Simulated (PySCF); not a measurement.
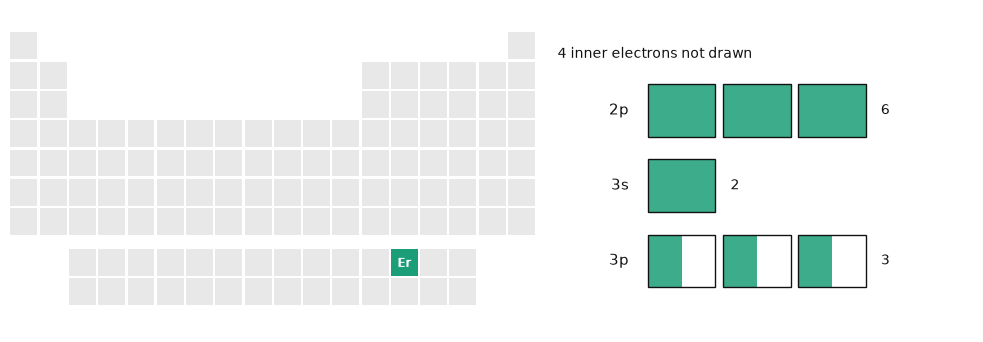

Figure 1. Left, the place of erbium in the periodic table; right, the outer shells of the nominal configuration: a box for each of the 2l + 1 orbitals, shaded by the share of the shell that is filled, with the electron count at the right.

**Er⁵³⁺: atomic calculation**

- system: Er⁵³⁺, configuration 1s2 2s2 2p6 3s2 3p3, multiplicity 4.
- method: unrestricted r2SCANh, even-tempered 16s10p4d4f, non-relativistic, point nucleus (PySCF)

## Input file
```python
from pyscf import gto, scf, dft, mp, cc
mol = gto.M(atom="Er 0 0 0", charge=53, spin=3, symmetry="D2h",
            basis=gto.etbs([(0, 16, 13, 2.5), (1, 10, 17, 2.5), (2, 4, 67, 2.7), (3, 4, 100, 2.7)]))
mf = dft.UKS(mol, xc="HYB_MGGA_XC_R2SCANH")
mf.irrep_nelec = {'Ag': (3, 3), 'B1u': (2, 1), 'B2u': (2, 1), 'B3u': (2, 1)}
mf.kernel()
```

The script is an equivalent of what the driver set up; the driver started from orbitals of its own, so the log can be shorter than this script's would be, and it computed the properties (radii, ⟨L²⟩, response) afterwards. It held the occupations shell by shell, which the script's counts by irreducible representation don't always enforce.

Hardware: 1 CPU thread, shared host.

## Output (extracts)
```
damping factor = 0
level_shift factor = 0
DIIS = <class 'pyscf.scf.diis.CDIIS'>
diis_start_cycle = 1
diis_space = 10
diis_damp = 0
SCF conv_tol = 1e-09
SCF conv_tol_grad = None
number electrons alpha = 9  beta = 6
XC functionals = HYB_MGGA_XC_R2SCANH
    M. Bursch, H. Neugebauer, S. Ehlert, and S. Grimme.,  J. Chem. Phys. 156, 134105 (2022)
cycle= 1 E= -9619.60958614102  delta_E= -0.00317  |g|= 0.00731  |ddm|= 0.0181
cycle= 2 E= -9619.60958618688  delta_E= -4.59e-08  |g|= 9.48e-05  |ddm|= 5.94e-05
cycle= 3 E= -9619.60958618691  delta_E= -3.09e-11  |g|= 5.5e-06  |ddm|= 3.39e-06
converged SCF energy = -9619.60958618691  <S^2> = 3.7500278  2S+1 = 4.0000139
```

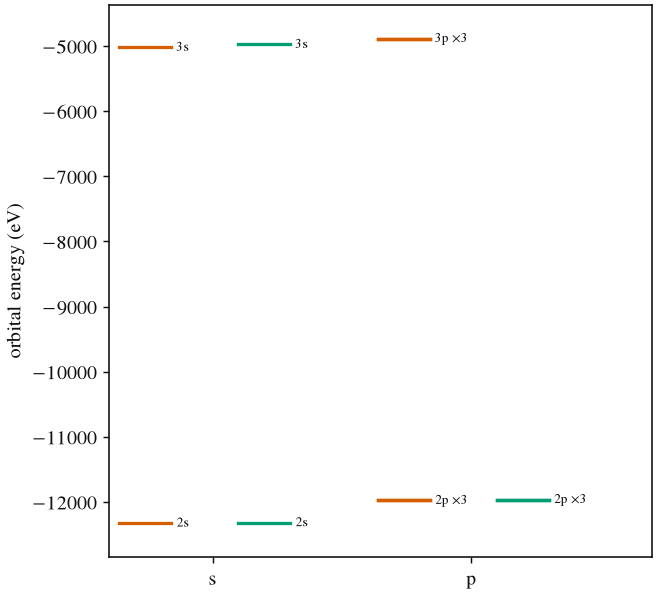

Figure 2. Orbital energies of the mean field, from the top down to −12.33 keV, by angular momentum, α spin at the left of each column and β at the right; ×n counts the orbitals under one label. The highest filled orbital is 3p α at −4886 eV, the lowest empty one p β at −4833 eV.

## Key numbers

- outcome: converged
- total energy: −9619.6096 hartree
- kinetic energy: 9620.1189 hartree
- ⟨S²⟩: 3.750
- SCF iterations: 3
- CPU time: 0.79 s (integrals apart)

## Notes

Relativity is left out, which matters for an atom this heavy.
